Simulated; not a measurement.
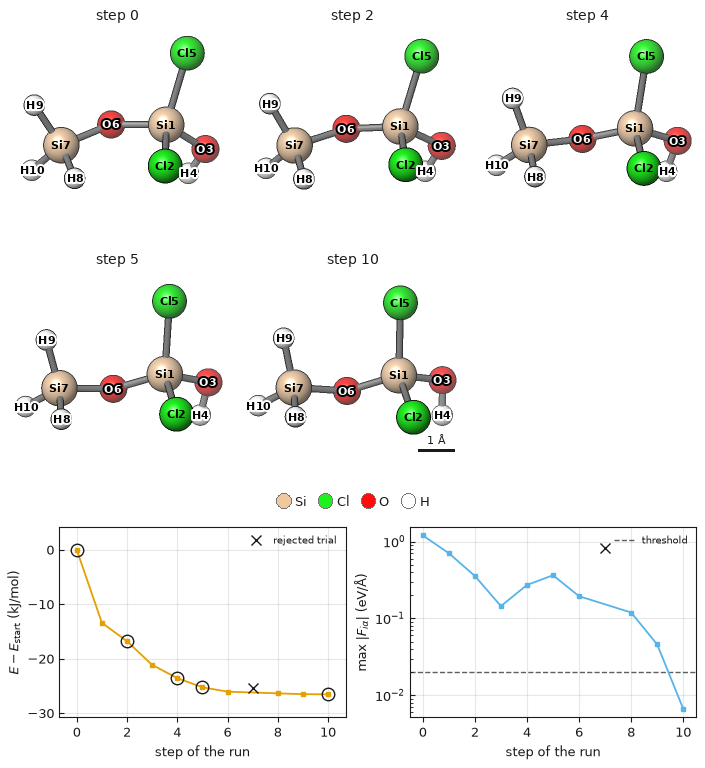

Frames of a relaxation of Si$_{2}$H$_{4}$O$_{2}$Cl$_{2}$, marked on the history of the run. A ball-and-stick model, seen from a free direction.

The run prepares the start of a later molecular dynamics calculation, from a guessed geometry.

The calculation used RKS PBE0-D4/STO-3G.

Input file:
```yaml
crystal:
  periodic: [false, false, false]
  atoms:
    - { symbol: Si, position_ang: [0.0, 0.0, 0.0] }
    - { symbol: Cl, position_ang: [0.0, 0.0, 2.13] }
    - { symbol: O, position_ang: [1.5842, 0.0, -0.5594] }
    - { symbol: H, position_ang: [1.9006, -0.9521, -0.6761] }
    - { symbol: Cl, position_ang: [-1.0032, 1.7381, -0.7093] }
    - { symbol: O, position_ang: [-0.7913, -1.3709, -0.5594] }
    - { symbol: Si, position_ang: [-1.673, -2.4329, 0.3983] }
    - { symbol: H, position_ang: [-1.2634, -2.287, 1.792] }
    - { symbol: H, position_ang: [-3.0964, -2.1323, 0.2761] }
    - { symbol: H, position_ang: [-1.4264, -3.8036, -0.0398] }
basis:
  gaussian: { orbitals: STO-3G }
hamiltonian:
  xc: pbe0
  dispersion: d4
relax:
  f_tol: 0.02
  max_steps: 40
```

Command:
```bash
dft run input.yaml --threads 1 --pin off --max-ram 2048MiB --backend cpu --events-out ev --progress --plain --runs-dir out
```

Describe the path.

Answer. The energy falls by 26.5 kJ/mol in 9 accepted moves (10 points after the start). Largest force component: 1.2 eV/Å at the start, 0.0067 eV/Å at the end. The line search rejected the trial step at point 7 of the run, counted from 0. The largest moves after the best rigid fit, 0.63 Å, are those of Cl5 and O6. Largest moves by element: Cl 0.63 Å, O 0.63 Å, H 0.55 Å, Si 0.21 Å. Some distances before and after: Si1–O6 1.679 → 1.641 Å, Si1–Cl5 2.128 → 2.098 Å, O6–Si7 1.680 → 1.707 Å, Si7–H10 1.460 → 1.443 Å. Among the angles between lasting bonds that change: O3–Si1–Cl5 109.5° → 104.8°, O6–Si7–H10 109.5° → 105.1°, Si1–O3–H4 109.5° → 105.6°. Among other motions, groups turn about Si1–O6 by about 50°, O6–Si7 by about 40°, Si1–O3 by about 30°. Cost: 45 s on 1 thread of Arm Neoverse V1, on a shared host, peak memory 0.14 GiB. From step 0 to 2: Cl and H atoms move most (0.16 Å), energy −16.8 kJ/mol. From step 2 to 4: Cl and O atoms move most (0.29 Å), energy −6.77 kJ/mol. From step 4 to 5: Cl5 moves most (0.20 Å), energy −1.68 kJ/mol. From step 5 to 10: H4 moves most (0.21 Å), energy −1.30 kJ/mol.

```tsv
step	E − E(0), kJ/mol	largest force component, eV/Å	note
0	0.00	1.2006	
1	-13.39	0.7039	
2	-16.77	0.3561	
3	-21.12	0.1444	
4	-23.54	0.2722	
5	-25.22	0.3643	
6	-26.03	0.1945	
7	-25.26	0.8344	rejected
8	-26.34	0.1193	
9	-26.49	0.0458	
10	-26.52	0.0067
```

Limits of the set-up: STO-3G is a minimal basis, so the numbers are rough.
